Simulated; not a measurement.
# Zr2NbC2: from a guess to a relaxed structure

The task: take a trial cell of Zr2NbC2 to zero force and stress.

Program: an electronic-structure code. Level of theory: DFT PBE, scalar-relativistic, plane waves, PAW. These are calculated values, not measurements.

**1. Starting point**

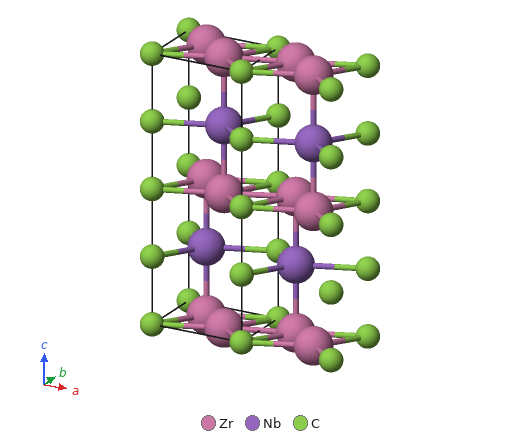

The starting structure, seen slightly off an axis (zirconium pink, niobium purple, carbon green). 2×1×1 cells are drawn. Atoms on the faces are drawn again on the opposite ones.

Coordinates:

```
CELL_PARAMETERS angstrom
4.41422 0.00000 0.00000
-2.20711 3.82282 0.00000
0.00000 0.00000 9.37345
ATOMIC_POSITIONS crystal
Zr 0.33333 0.66667 0.99841
Zr 0.66667 0.33333 0.49841
Zr 0.66667 0.33333 0.00159
Zr 0.33333 0.66667 0.50159
Nb 0.33333 0.66667 0.25000
Nb 0.66667 0.33333 0.75000
C 0.00000 0.00000 0.25000
C 0.00000 0.00000 0.75000
C 0.00000 0.00000 0.00000
C 0.00000 0.00000 0.50000
```

Recipe of the guess: random cell by space group and Wyckoff sites (P6_3/mmc, No. 194). The dimensions are guesses.

**2. The guess as it stands, on a coarse mesh**

input.yaml reads:

```yaml
crystal:
  lattice:
    - [4.41421593, 0.0, 0.0]
    - [-2.20710797, 3.82282314, 0.0]
    - [0.0, 0.0, 9.37345415]
  atoms:
    - { symbol: Zr, position: [0.33333333, 0.66666667, 0.99841093] }
    - { symbol: Zr, position: [0.66666667, 0.33333333, 0.49841093] }
    - { symbol: Zr, position: [0.66666667, 0.33333333, 0.00158907] }
    - { symbol: Zr, position: [0.33333333, 0.66666667, 0.50158907] }
    - { symbol: Nb, position: [0.33333333, 0.66666667, 0.25] }
    - { symbol: Nb, position: [0.66666667, 0.33333333, 0.75] }
    - { symbol: C, position: [0.0, 0.0, 0.25] }
    - { symbol: C, position: [0.0, 0.0, 0.75] }
    - { symbol: C, position: [0.0, 0.0, 0.0] }
    - { symbol: C, position: [0.0, 0.0, 0.5] }
basis:
  ecutwfc: 420
kpoints:
  mp_grid: { grid: [6, 6, 2] }
hamiltonian:
  xc: pbe
scf:
  occupations: { method: gaussian, width: 0.1 }
  lower_state_search: "off"
output:
  forces: true
  stress: true
  eigenvalues: true
```

The run is started by

```console
$ dft run input.yaml --threads 1 --pin off --max-ram 2560MiB --backend cpu --events-out ev --progress --plain --runs-dir out
```

The log of the run, cut to the lines that bear on the results:

```text
[...]
SCF converged after 7 iterations
Free energy (F): -26825.195703 eV
[...]
E sigma→0 (E₀):  -26825.183916 eV
Entropy (-TS):   -0.023573 eV (-2.357 meV/atom)
Fermi energy:    13.590889 eV
[...]
--- Forces (eV/Å), atoms counted from 1 ---
  atom   1  Zr    -0.00000000    -0.00000000    -4.83917951
  atom   2  Zr    -0.00000000     0.00000000    -4.83917951
  atom   3  Zr     0.00000000     0.00000000     4.83917951
  atom   4  Zr     0.00000000     0.00000000     4.83917951
  atom   5  Nb     0.00000000     0.00000000    -0.00000000
  atom   6  Nb     0.00000000    -0.00000000     0.00000000
  atom   7  C     -0.00000000    -0.00000000     0.00000000
  atom   8  C      0.00000000     0.00000000    -0.00000000
[...]
--- Stress (GPa, compression-positive) ---
      -11.478002       0.000000       0.000000
        0.000000     -11.478002      -0.000000
        0.000000      -0.000000      28.198104
  P = ⅓ Tr σ = 1.7474 GPa (17.474 kbar)
--- Band table (eV; the first three rows and the last of 14) ---
[...]
```

Wall time 14 s (1 thread of Intel Xeon at 2.50GHz (Skylake/Cascade Lake), shared host); peak memory 0.48 GiB.

Read-out: pressure 1.7 GPa, largest force 4.84 eV/Å, gap on this mesh none (metal). A cheap, loose relaxation comes first.

**3. Coarse relaxation**

input.yaml: that of step 2 with these lines changed.

```diff
@@ -29 +29,6 @@
   eigenvalues: true
+relax:
+  adjacent_minimum: "off"
+  f_tol: 0.04
+  max_steps: 70
+  cell: { stress_tol: 0.4 }
```

The run is started by

```console
$ dft run input.yaml --threads 1 --pin off --max-ram 2560MiB --backend cpu --events-out ev --progress --plain --runs-dir out
```

The log of the run:

```text
Warning: RAYON_NUM_THREADS=1 ignored (pool sized by the plan → 1); use --threads N
Engine: dft, x86_64-unknown-linux-gnu
Pseudopotentials: kind: paw
Pseudopotential: Zr, paw, valence charge 12, recommended cutoff 420 eV (normal), Zr.paw
Pseudopotential: Nb, paw, valence charge 13, recommended cutoff 420 eV (normal), Nb.paw
Pseudopotential: C, paw, valence charge 4, recommended cutoff 420 eV (normal), C.paw
Functional definition: PBE
  parameter kappa = 0.804
  parameter beta = 0.06672455060314922
  exchange = pbe_x(kappa = kappa, mu = beta*pi^2/3)
  correlation = pbe_c(beta = beta)
Crystal: 10 atoms, lattice volume = 158.175 Å³
Basis set: ecut = 420 eV, 3097 PW (Γ), exchange–correlation on 60×60×128 points (8 copies of the dense FFT grid, shifted against one another)
Bands: 55, of which v1, the nominal top of the filled ones, is band 45 counted from 1 (44 counted from 0)
Symmetry: 24 space group operations
Space group: P63/mmc (ITA 194), of the structure as read, at distance tolerance 5.4e-5 Å
k-points: 14 of 72
Non-local potential: Zr, projectors of the file, l = 0: 3, l = 1: 2, l = 2: 2, l = 3: 2
Non-local potential: Nb, projectors of the file, l = 0: 3, l = 1: 2, l = 2: 2, l = 3: 1
Non-local potential: C, projectors of the file, l = 0: 2, l = 1: 2, l = 2: 1
PAW form: soft (Blöchl's): semilocal exchange-correlation on the pseudo side does not see the compensation charge
PAW one-centre angular grid: Zr, 590 points (default); XC on 64 Gauss nodes
PAW one-centre angular grid: Nb, 590 points (default); XC on 64 Gauss nodes
PAW one-centre angular grid: C, 110 points (default); XC on 64 Gauss nodes
Initial density: superposition of atomic densities (neutral atoms: chi_scale 0, normalization atom), corrected by the library's trained network
Initial wavefunctions: pseudopotential atomic-orbital guess
Functional: x = pbe(κ = 0.804, μ = 0.2195149727645171), c = pbe(β = 0.06672455060314922)
SCF iter   1: F=—  HF=-26825.236479 eV  |F-HF|=—  |Δ(HF+E_count)|=         —  Δρ=1.07e-2  dr2=3.95e-1  ethr=1.77e-3  ⟨swp⟩=4.6  Hψ=2974  notcnv=0
preconditioner: auto → Resta (q_TF=auto, 2.484 Å⁻¹)  ε∞=15.5  [insulator: Δε(μ)=0.138 eV  Ē_g=5.022 eV  σ=0.100 eV  W_gap=0.67  n_scr=36 (ndim 8)  ℏωp=19.1 eV  f_vac=0.000  D(μ)=4.51/eV (n_scr^D=36)  ε∞_Penn≈15.5]
SCF iter   2: F=—  HF=-26825.201075 eV  |F-HF|=—  |Δ(HF+E_count)|=   3.54e-2  Δρ=4.64e-3  dr2=6.52e-2  ethr=4.39e-4  ⟨swp⟩=1.4  Hψ=901  notcnv=0  defer=1
SCF iter   3: F=—  HF=-26825.195741 eV  |F-HF|=—  |Δ(HF+E_count)|=   5.33e-3  Δρ=1.25e-3  dr2=2.76e-3  ethr=7.25e-5  ⟨swp⟩=2.0  Hψ=931  notcnv=0  defer=1
SCF iter   4: F=—  HF=-26825.195649 eV  |F-HF|=—  |Δ(HF+E_count)|=   9.24e-5  Δρ=2.88e-4  dr2=1.50e-4  ethr=3.06e-6  ⟨swp⟩=2.1  Hψ=965  notcnv=0  defer=1
SCF iter   5: F=—  HF=-26825.195640 eV  |F-HF|=—  |Δ(HF+E_count)|=   8.91e-6  Δρ=6.10e-5  dr2=6.97e-6  ethr=1.67e-7  ⟨swp⟩=2.0  Hψ=993  notcnv=0  defer=1
SCF iter   6: F=—  HF=-26825.195703 eV  |F-HF|=—  |Δ(HF+E_count)|=   6.32e-5  Δρ=1.46e-5  dr2=4.45e-7  ethr=7.74e-9  ⟨swp⟩=2.0  Hψ=1005  notcnv=0  defer=16
SCF iter   7: F=-26825.195703 eV  HF=-26825.195703 eV  |F-HF|=6.34e-9  |Δ(HF+E_count)|=   9.86e-8  Δρ=4.38e-6  dr2=4.26e-8  ethr=1.11e-10  ⟨swp⟩=9.7  Hψ=2996  notcnv=0
SCF 1 converged in 7 iterations: F = -26825.195703 eV  dr2 = 4.26e-8
relax step   1: F+E_penalty+E_count = -26825.19570298 eV  Δ(F+E_penalty+E_count) = +0.000e0 eV  max|allowed force component| = 4.839e0 eV/Å  Δτ_max = 0.0000 Å  P = +1.747 GPa  Ω = 158.175 Å³  (7 SCF iters, dr2 threshold 1.00e-7 eV, accepted)
[... from here on, the SCF cycles and remarks between the steps are left out ...]
relax step   2: F+E_penalty+E_count = -26828.58353044 eV  Δ(F+E_penalty+E_count) = -3.388e0 eV  max|allowed force component| = 2.327e0 eV/Å  Δτ_max = 0.1946 Å  P = -0.575 GPa  Ω = 152.846 Å³  energy of the carried Pulay correction = +4.997e-3 eV  (7 SCF iters, dr2 threshold 1.00e-6 eV, accepted)
relax step   3: F+E_penalty+E_count = -26830.34946648 eV  Δ(F+E_penalty+E_count) = -1.766e0 eV  max|allowed force component| = 2.200e0 eV/Å  Δτ_max = 0.1956 Å  P = +7.071 GPa  Ω = 142.935 Å³  energy of the carried Pulay correction = +1.476e-2 eV  (6 SCF iters, dr2 threshold 1.00e-6 eV, accepted)
relax step   4: F+E_penalty+E_count = -26832.73787294 eV  Δ(F+E_penalty+E_count) = -2.388e0 eV  max|allowed force component| = 2.476e0 eV/Å  Δτ_max = 0.1958 Å  P = +2.892 GPa  Ω = 143.900 Å³  energy of the carried Pulay correction = +1.378e-2 eV  (7 SCF iters, dr2 threshold 1.00e-6 eV, accepted)
relax step   5: F+E_penalty+E_count = -26835.31997690 eV  Δ(F+E_penalty+E_count) = -2.582e0 eV  max|allowed force component| = 9.858e-1 eV/Å  Δτ_max = 0.1945 Å  P = -3.371 GPa  Ω = 145.560 Å³  energy of the carried Pulay correction = +1.211e-2 eV  (7 SCF iters, dr2 threshold 1.00e-6 eV, accepted)
relax step   6: F+E_penalty+E_count = -26837.05272378 eV  Δ(F+E_penalty+E_count) = -1.733e0 eV  max|allowed force component| = 4.904e-1 eV/Å  Δτ_max = 0.0867 Å  P = -3.135 GPa  Ω = 144.676 Å³  energy of the carried Pulay correction = +1.300e-2 eV  (6 SCF iters, dr2 threshold 1.00e-6 eV, accepted)
relax step   7: F+E_penalty+E_count = -26838.78086860 eV  Δ(F+E_penalty+E_count) = -1.728e0 eV  max|allowed force component| = 1.343e-1 eV/Å  Δτ_max = 0.0070 Å  P = -1.367 GPa  Ω = 143.219 Å³  energy of the carried Pulay correction = +1.447e-2 eV  (6 SCF iters, dr2 threshold 1.00e-6 eV, accepted)
relax step   8: F+E_penalty+E_count = -26840.32632878 eV  Δ(F+E_penalty+E_count) = -1.545e0 eV  max|allowed force component| = 3.936e-2 eV/Å  Δτ_max = 0.0068 Å  P = +4.408 GPa  Ω = 139.593 Å³  energy of the carried Pulay correction = +1.820e-2 eV  (6 SCF iters, dr2 threshold 1.00e-6 eV, accepted)
relax step   9: F+E_penalty+E_count = -26841.27137712 eV  Δ(F+E_penalty+E_count) = -9.450e-1 eV  max|allowed force component| = 1.874e-2 eV/Å  Δτ_max = 0.0006 Å  P = +5.021 GPa  Ω = 140.079 Å³  energy of the carried Pulay correction = +1.770e-2 eV  (6 SCF iters, dr2 threshold 1.00e-6 eV, accepted)
relax step  10: F+E_penalty+E_count = -26841.91827672 eV  Δ(F+E_penalty+E_count) = -6.469e-1 eV  max|allowed force component| = 2.384e-1 eV/Å  Δτ_max = 0.0027 Å  P = +3.313 GPa  Ω = 141.981 Å³  energy of the carried Pulay correction = +1.574e-2 eV  (6 SCF iters, dr2 threshold 1.00e-6 eV, accepted)
relax step  11: F+E_penalty+E_count = -26842.39191484 eV  Δ(F+E_penalty+E_count) = -4.736e-1 eV  max|allowed force component| = 5.152e-2 eV/Å  Δτ_max = 0.0255 Å  P = +2.449 GPa  Ω = 143.303 Å³  energy of the carried Pulay correction = +1.439e-2 eV  (7 SCF iters, dr2 threshold 1.00e-6 eV, accepted)
relax step  12: F+E_penalty+E_count = -26842.59604392 eV  Δ(F+E_penalty+E_count) = -2.041e-1 eV  max|allowed force component| = 1.078e-1 eV/Å  Δτ_max = 0.0160 Å  P = +0.876 GPa  Ω = 144.846 Å³  energy of the carried Pulay correction = +1.283e-2 eV  (6 SCF iters, dr2 threshold 1.00e-6 eV, accepted)
relax step  13: F+E_penalty+E_count = -26842.60526576 eV  Δ(F+E_penalty+E_count) = -9.222e-3 eV  max|allowed force component| = 2.293e-2 eV/Å  Δτ_max = 0.0129 Å  P = -0.281 GPa  Ω = 145.958 Å³  energy of the carried Pulay correction = +1.172e-2 eV  (6 SCF iters, dr2 threshold 1.00e-6 eV, accepted)
relax step  14: F+E_penalty+E_count = -26842.60601243 eV  Δ(F+E_penalty+E_count) = -7.467e-4 eV  max|allowed force component| = 1.590e-2 eV/Å  Δτ_max = 0.0009 Å  P = +0.346 GPa  Ω = 145.566 Å³  energy of the carried Pulay correction = +1.211e-2 eV  (6 SCF iters, dr2 threshold 6.17e-7 eV, accepted)
relax step  15: F+E_penalty+E_count = -26842.60611891 eV  Δ(F+E_penalty+E_count) = -1.065e-4 eV  max|allowed force component| = 5.016e-3 eV/Å  Δτ_max = 0.0011 Å  P = -0.031 GPa  Ω = 145.783 Å³  energy of the carried Pulay correction = +1.189e-2 eV  (6 SCF iters, dr2 threshold 4.16e-7 eV, accepted)
relax step  16: F+E_penalty+E_count = -26843.89902395 eV  Δ(F+E_penalty+E_count) = -1.293e0 eV  max|allowed force component| = 3.953e-2 eV/Å  Δτ_max = 0.0000 Å  P = +6.549 GPa  Ω = 145.783 Å³  stress off target by 1.89e1 GPa  SCF on the basis re-selected at this cell (its energy is not comparable with the rows above)  (7 SCF iters)
relax step  17: F+E_penalty+E_count = -26844.46669812 eV  Δ(F+E_penalty+E_count) = -5.677e-1 eV  max|allowed force component| = 2.666e-1 eV/Å  Δτ_max = 0.0448 Å  P = +6.769 GPa  Ω = 148.573 Å³  energy of the carried Pulay correction = -2.492e-3 eV  (7 SCF iters, dr2 threshold 1.00e-6 eV, accepted)
relax step  18: F+E_penalty+E_count = -26844.93165387 eV  Δ(F+E_penalty+E_count) = -4.650e-1 eV  max|allowed force component| = 6.568e-2 eV/Å  Δτ_max = 0.0075 Å  P = +4.577 GPa  Ω = 151.736 Å³  energy of the carried Pulay correction = -5.296e-3 eV  (6 SCF iters, dr2 threshold 1.00e-6 eV, accepted)
relax step  19: F+E_penalty+E_count = -26845.20190656 eV  Δ(F+E_penalty+E_count) = -2.703e-1 eV  max|allowed force component| = 3.382e-1 eV/Å  Δτ_max = 0.0296 Å  P = +3.031 GPa  Ω = 155.564 Å³  energy of the carried Pulay correction = -8.659e-3 eV  (7 SCF iters, dr2 threshold 1.00e-6 eV, accepted)
relax step  20: F+E_penalty+E_count = -26845.30968116 eV  Δ(F+E_penalty+E_count) = -1.078e-1 eV  max|allowed force component| = 5.650e-2 eV/Å  Δτ_max = 0.0023 Å  P = -0.505 GPa  Ω = 160.079 Å³  energy of the carried Pulay correction = -1.255e-2 eV  (7 SCF iters, dr2 threshold 1.00e-6 eV, accepted)
relax step  21: F+E_penalty+E_count = -26845.31116130 eV  Δ(F+E_penalty+E_count) = -1.480e-3 eV  max|allowed force component| = 6.372e-3 eV/Å  Δτ_max = 0.0026 Å  P = -0.189 GPa  Ω = 160.029 Å³  energy of the carried Pulay correction = -1.249e-2 eV  (6 SCF iters, dr2 threshold 1.00e-6 eV, accepted)
relax step  22: F+E_penalty+E_count = -26845.35737728 eV  Δ(F+E_penalty+E_count) = -4.622e-2 eV  max|allowed force component| = 3.777e-3 eV/Å  Δτ_max = 0.0000 Å  P = +0.105 GPa  Ω = 160.029 Å³  stress off target by 7.52e-1 GPa  SCF on the basis re-selected at this cell (its energy is not comparable with the rows above)  (6 SCF iters)
relax step  23: F+E_penalty+E_count = -26845.35885219 eV  Δ(F+E_penalty+E_count) = -1.475e-3 eV  max|allowed force component| = 1.833e-3 eV/Å  Δτ_max = 0.0018 Å  P = -0.024 GPa  Ω = 160.481 Å³  energy of the carried Pulay correction = -3.637e-4 eV  (6 SCF iters, dr2 threshold 1.00e-6 eV, accepted)
relax step  24: F+E_penalty+E_count = -26845.35923676 eV  Δ(F+E_penalty+E_count) = -3.846e-4 eV  max|allowed force component| = 1.803e-3 eV/Å  Δτ_max = 0.0000 Å  P = -0.024 GPa  Ω = 160.481 Å³  stress off target by 4.48e-2 GPa  SCF on the basis re-selected at this cell (its energy is not comparable with the rows above)  (7 SCF iters)
basis re-selected at this cell: Δ(F+E_penalty+E_count) = -3.846e-4 eV, ΔP = -0.000 GPa vs the last step (what re-selecting the basis moved, of the pressure what is left beyond the Pulay correction that the steps carried, after the strain that the cell walked since its last selection, with what the two solves' SCF thresholds leave and, on support functions, any second-order correction that the steps lacked; it is no measure of the basis error at this ecutwfc). This SCF's stress stands 4.48e-2 GPa from its target on what of the cell is left free (relax.cell.stress_tol is 4.00e-1 GPa) and its largest allowed force component is 1.80e-3 eV/Å (relax.f_tol is 4.00e-2 eV/Å): within both
SCF converged after 7 iterations
Free energy (F): -26845.359237 eV
Harris-Foulkes:  -26845.359237 eV  (|F-HF|=7.28e-12)
Internal energy: -26845.324237 eV  (E = F + TS)
E sigma→0 (E₀):  -26845.341737 eV
Entropy (-TS):   -0.034999 eV (-3.500 meV/atom)
Fermi energy:    13.767742 eV
--- Per-component energies (eV) ---
  E_band       = -552.644421
  E_kinetic    = 2472.590109
  E_local      = -4578.773533  (includes V_loc(G=0)·N_el)
  E_nonlocal   = 663.201781
  E_hartree    = 1439.125585
  E_xc         = -1191.115077
  E_vxc        = -1429.242177  (∫ρ·V_xc dr)
  E_paw        = -18356.090597  (= ΣΔE_a)
  E_vpaw       = -558.671911  (= ΣTr[D̂ρ^β])
  E_aug_tail   = 0.000148  (compensation charges beyond the density's cutoff)
  E_ewald      = -7294.262654
  E_smearing   = -0.034999  (= −TS)
  E_closure    = 0.000000  (closes the sum)
  Σ components = -26845.359237   (vs F -26845.359237, Δ=0.00e0)
--- Forces (eV/Å), atoms counted from 1 ---
  atom   1  Zr    -0.00000000    -0.00000000     0.00180267
  atom   2  Zr     0.00000000     0.00000000     0.00180267
  atom   3  Zr     0.00000000     0.00000000    -0.00180267
  atom   4  Zr    -0.00000000    -0.00000000    -0.00180267
  atom   5  Nb    -0.00000000    -0.00000000    -0.00000000
  atom   6  Nb     0.00000000     0.00000000     0.00000000
  atom   7  C     -0.00000000     0.00000000     0.00000000
  atom   8  C      0.00000000    -0.00000000    -0.00000000
  atom   9  C      0.00000000     0.00000000     0.00000000
  atom  10  C      0.00000000    -0.00000000    -0.00000000
  max |Σ_I F_I| component: 3.70e-17 eV/Å
--- Stress (GPa, compression-positive) ---
       -0.044809      -0.000000       0.000000
       -0.000000      -0.044809      -0.000000
        0.000000      -0.000000       0.017682
  P = ⅓ Tr σ = -0.0240 GPa (-0.240 kbar)
--- Band table (eV; the first three rows and the last of 14) ---
  k-point 0: bands = ["-40.8080", "-40.8080", "-35.1011", "-35.1009", "-35.0101", "-35.0099", "-16.9572", "-16.9572", "-16.9572", "-16.9572", "-16.8843", "-16.8834", "-13.5077", "-13.4941", "-12.9534", "-12.9398", "-12.9231", "-12.9231", "-12.9229", "-12.9229", "-12.8318", "-12.8318", "-12.8315", "-12.8315", "2.5596", "2.6740", "3.3981", "3.5453", "8.7975", "8.9436", "9.3024", "9.3024", "9.3079", "9.3079", "10.6656", "10.8776", "10.8776", "10.9067", "10.9067", "11.2134", "11.9240", "12.7323", "14.3264", "14.3264", "14.5250", "14.5250", "14.5997", "14.6517", "14.7874", "14.7874", "15.2082", "15.2082", "15.9685", "15.9685", "16.7162"]
[... 3 lines left out ...]
--- Relaxed structure (21 steps of the walk, 21 accepted, 3 SCFs on fresh bases) ---
  F+E_penalty+E_count = -26845.35923676 eV   max|allowed force component| = 1.803e-3 eV/Å   (the final SCF, on the basis selected at the relaxed cell)
  cell:  # Å, volume = 160.4812 Å³
    - [3.463029419563778, 2.2647069766149366e-9, 3.536629515125992e-17]
    - [-1.7315147117431824, 2.999071450262758, -1.7683147595659734e-17]
    - [7.509925907941732e-17, 5.233106808189731e-34, 15.45187391345814]
  atoms:
    - { symbol: Zr, position: [0.3333333333333332, 0.6666666666666665, 0.9213500927835216] }
    - { symbol: Zr, position: [0.6666666666666666, 0.33333333333333326, 0.42135009278352153] }
    - { symbol: Zr, position: [0.6666666666666666, 0.33333333333333326, 0.07864990721647848] }
    - { symbol: Zr, position: [0.3333333333333332, 0.6666666666666665, 0.5786499072164787] }
    - { symbol: Nb, position: [0.3333333333333332, 0.6666666666666665, 0.25] }
    - { symbol: Nb, position: [0.6666666666666666, 0.33333333333333326, 0.7500000000000001] }
    - { symbol: C, position: [3.0814879110195774e-33, 4.220251322821317e-33, 0.25] }
    - { symbol: C, position: [-3.0814879110195774e-33, -3.353509166363085e-33, 0.7500000000000001] }
    - { symbol: C, position: [5.478338565715077e-35, -1.4389725108309888e-34, 1.69105598726784e-18] }
    - { symbol: C, position: [1.5407439555097887e-33, 2.5084930347388536e-35, 0.5] }
```

Run time: 6.4 min. Hardware: 1 thread of Intel Xeon at 2.50GHz (Skylake/Cascade Lake), shared host; peak memory 0.51 GiB.

The steps of the relaxation:

| step | energy from step 1 (eV/cell) | largest force component (eV/Å) | pressure (GPa) | volume (Å³) |
| --- | --- | --- | --- | --- |
| 1 | 0.0000 | 4.8392 | 1.75 | 158.17 |
| 2 | -3.3878 | 2.3271 | -0.57 | 152.85 |
| 3 | -5.1538 | 2.1996 | 7.07 | 142.94 |
| 4 | -7.5422 | 2.4758 | 2.89 | 143.90 |
| 5 | -10.1243 | 0.9858 | -3.37 | 145.56 |
| 6 | -11.8570 | 0.4904 | -3.13 | 144.68 |
| 7 | -13.5852 | 0.1343 | -1.37 | 143.22 |
| 8 | -15.1306 | 0.0394 | 4.41 | 139.59 |
| 9 | -16.0757 | 0.0187 | 5.02 | 140.08 |
| 10 | -16.7226 | 0.2384 | 3.31 | 141.98 |
| 11 | -17.1962 | 0.0515 | 2.45 | 143.30 |
| 12 | -17.4003 | 0.1078 | 0.88 | 144.85 |
| 13 | -17.4096 | 0.0229 | -0.28 | 145.96 |
| 14 | -17.4103 | 0.0159 | 0.35 | 145.57 |
| 15 | -17.4104 | 0.0050 | -0.03 | 145.78 |
| 16 | -18.7033 | 0.0395 | 6.55 | 145.78 |
| 17 | -19.2710 | 0.2666 | 6.77 | 148.57 |
| 18 | -19.7360 | 0.0657 | 4.58 | 151.74 |
| 19 | -20.0062 | 0.3382 | 3.03 | 155.56 |
| 20 | -20.1140 | 0.0565 | -0.51 | 160.08 |
| 21 | -20.1155 | 0.0064 | -0.19 | 160.03 |
| 22 | -20.1617 | 0.0038 | 0.11 | 160.03 |
| 23 | -20.1631 | 0.0018 | -0.02 | 160.48 |
| 24 | -20.1635 | 0.0018 | -0.02 | 160.48 |

Step 1 is the start. Steps 16, 22, 24 each repeat the geometry before them on a plane-wave basis chosen anew, so the energy can jump there without any move.

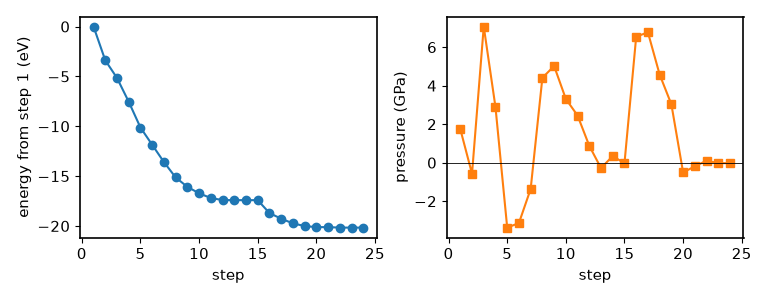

Energy and pressure along the relaxation.

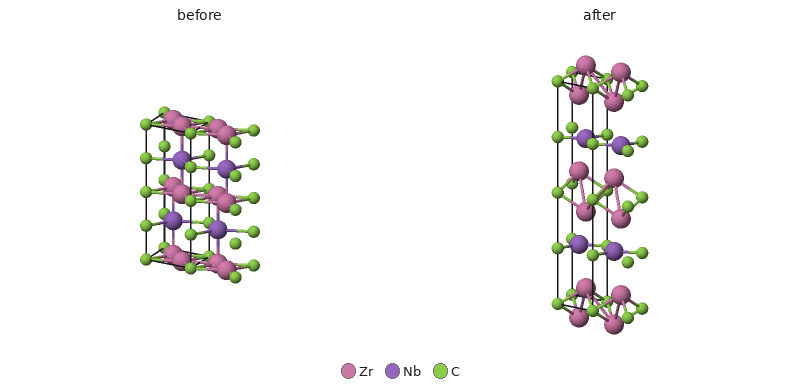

Before and after, at one scale.

|  | before | after | change |
| --- | --- | --- | --- |
| a (Å) | 4.414 | 3.463 | -21.5 % |
| b (Å) | 4.414 | 3.463 | -21.5 % |
| c (Å) | 9.373 | 15.452 | +64.8 % |
| volume (Å³/atom) | 15.82 | 16.05 | +1.5 % |
| shortest distance (Å) | 2.343 | 1.999 | -14.7 % |
| space group (0.01 Å) | P6_3/mmc | P6_3/mmc | same |

Forces and stress were held to the start's 24 operations: a distortion of lower symmetry was not tested.

[end of part 1 of 3]
